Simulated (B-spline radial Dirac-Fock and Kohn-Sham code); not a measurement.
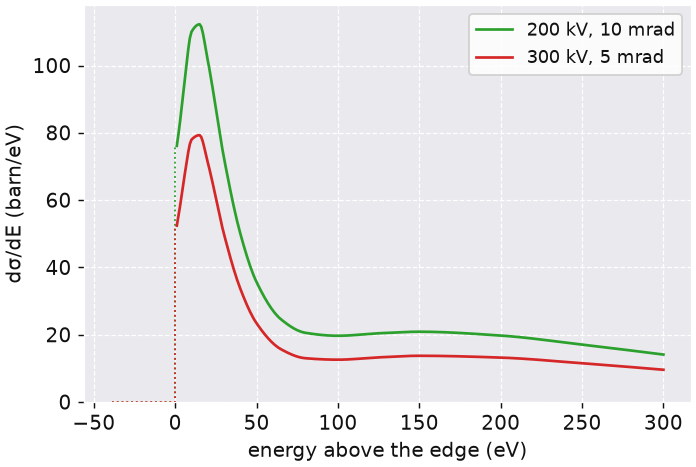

Energy-differential cross section of an inner-shell edge in electron energy loss, for the beam voltage and collection angle in the key. It refers to neutral Tb, N4 (4d3/2) edge at 150.5 eV. Method: the first Born approximation on oscillator strengths in a Dirac–Hartree–Slater potential with a Latter tail, continuum alone (no white lines or fine structure) (computed with a B-spline radial code).

The spectrum shows a delayed maximum about 15 eV above the edge: 76 b/eV just above threshold, 110 b/eV at most and 14 b/eV 300 eV higher, for 200 kV, 10 mrad. Integrated over the first 100 eV that is 5090 b. For 300 kV, 5 mrad the peak is 79 b/eV.
